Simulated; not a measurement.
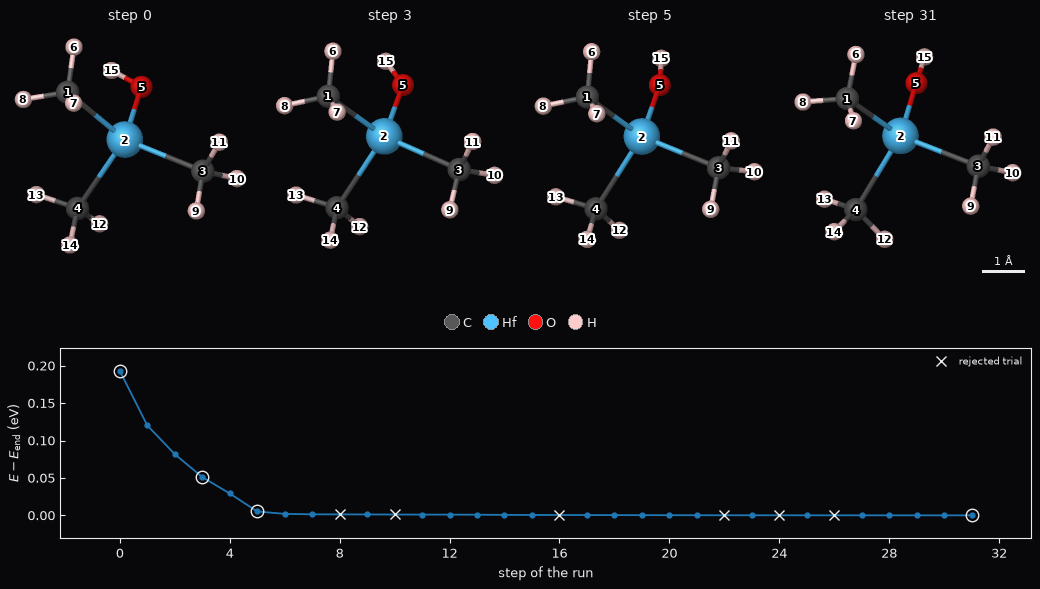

Frames of a relaxation of C₃H₁₀HfO, marked on the history of the run. A ball-and-stick model, seen from a free direction.

The start comes from GFN2-xTB.

Method: RKS PBE0-D4/def2-TZVP. Set-up: force threshold 0.005 eV/Å; at most 150 steps.

> What happens along the run?

The atom that moves furthest after the best rigid fit is H15 (0.90 Å). By element the largest moves are H 0.90 Å, C 0.23 Å, O 0.18 Å, Hf 0.17 Å. Near-neighbour distances that change, for instance: C1–Hf2 2.271 → 2.225 Å, Hf2–O5 1.926 → 1.912 Å, O5–H15 0.961 → 0.951 Å. Among the angles between lasting bonds that change: Hf2–O5–H15 119.3° → 179.6°, C1–Hf2–O5 104.2° → 111.1°, C1–Hf2–C3 112.9° → 107.9°. Among other motions, groups turn about Hf2–C4 by about 30°. The energy falls by 0.193 eV in 25 accepted moves (31 points after the start). The largest force component goes from 0.38 to 0.0024 eV/Å. The line search rejected the trial steps at points 8, 10, 16, 22, 24, 26 of the run, counted from 0. The forces were under the threshold at step 14 (counted from 0), but the run went on from there. From step 0 to 3: H15 moves most (0.47 Å), energy −0.142 eV. From step 3 to 5: H15 moves most (0.38 Å), energy −0.046 eV. From step 5 to 31: H12 moves most (0.41 Å), energy −0.005 eV.

```json
{"step": "0", "E − E(0), eV": "0.0000", "largest force component, eV/Å": "0.3837", "note": ""}
{"step": "1", "E − E(0), eV": "-0.0729", "largest force component, eV/Å": "0.4969", "note": ""}
{"step": "2", "E − E(0), eV": "-0.1113", "largest force component, eV/Å": "0.3957", "note": ""}
{"step": "3", "E − E(0), eV": "-0.1419", "largest force component, eV/Å": "0.6383", "note": ""}
{"step": "4", "E − E(0), eV": "-0.1638", "largest force component, eV/Å": "0.2249", "note": ""}
{"step": "5", "E − E(0), eV": "-0.1879", "largest force component, eV/Å": "0.2225", "note": ""}
{"step": "6", "E − E(0), eV": "-0.1911", "largest force component, eV/Å": "0.0261", "note": ""}
{"step": "7", "E − E(0), eV": "-0.1917", "largest force component, eV/Å": "0.0082", "note": ""}
{"step": "8", "E − E(0), eV": "-0.1910", "largest force component, eV/Å": "0.2741", "note": "rejected"}
{"step": "9", "E − E(0), eV": "-0.1919", "largest force component, eV/Å": "0.0612", "note": ""}
{"step": "10", "E − E(0), eV": "-0.1918", "largest force component, eV/Å": "0.0683", "note": "rejected"}
{"step": "11", "E − E(0), eV": "-0.1921", "largest force component, eV/Å": "0.0161", "note": ""}
{"step": "12", "E − E(0), eV": "-0.1921", "largest force component, eV/Å": "0.0621", "note": ""}
{"step": "13", "E − E(0), eV": "-0.1922", "largest force component, eV/Å": "0.0407", "note": ""}
{"step": "14", "E − E(0), eV": "-0.1925", "largest force component, eV/Å": "0.0015", "note": ""}
{"step": "16", "E − E(0), eV": "-0.1924", "largest force component, eV/Å": "0.0853", "note": "rejected"}
{"step": "17", "E − E(0), eV": "-0.1927", "largest force component, eV/Å": "0.0172", "note": ""}
{"step": "18", "E − E(0), eV": "-0.1927", "largest force component, eV/Å": "0.0401", "note": ""}
{"step": "19", "E − E(0), eV": "-0.1928", "largest force component, eV/Å": "0.0204", "note": ""}
{"step": "20", "E − E(0), eV": "-0.1929", "largest force component, eV/Å": "0.0010", "note": ""}
{"step": "21", "E − E(0), eV": "-0.1929", "largest force component, eV/Å": "0.0076", "note": ""}
{"step": "22", "E − E(0), eV": "-0.1929", "largest force component, eV/Å": "0.0481", "note": "rejected"}
{"step": "23", "E − E(0), eV": "-0.1930", "largest force component, eV/Å": "0.0126", "note": ""}
{"step": "24", "E − E(0), eV": "-0.1929", "largest force component, eV/Å": "0.0401", "note": "rejected"}
{"step": "25", "E − E(0), eV": "-0.1930", "largest force component, eV/Å": "0.0072", "note": ""}
{"step": "27", "E − E(0), eV": "-0.1930", "largest force component, eV/Å": "0.0054", "note": ""}
{"step": "28", "E − E(0), eV": "-0.1931", "largest force component, eV/Å": "0.0113", "note": ""}
{"step": "29", "E − E(0), eV": "-0.1931", "largest force component, eV/Å": "0.0125", "note": ""}
{"step": "30", "E − E(0), eV": "-0.1931", "largest force component, eV/Å": "0.0042", "note": ""}
{"step": "31", "E − E(0), eV": "-0.1931", "largest force component, eV/Å": "0.0024", "note": ""}
```

Timing: the PBE0-D4/def2-TZVP relaxation behind this (15 atoms in its input) needed 2.8 min on 4 threads of Arm Neoverse V1. Launch command: `dft run in.yaml --threads 4 --pin off --events-out ev --progress --plain --max-ram 11315MiB`. The host was shared, so the time is rough. The program was a development build.
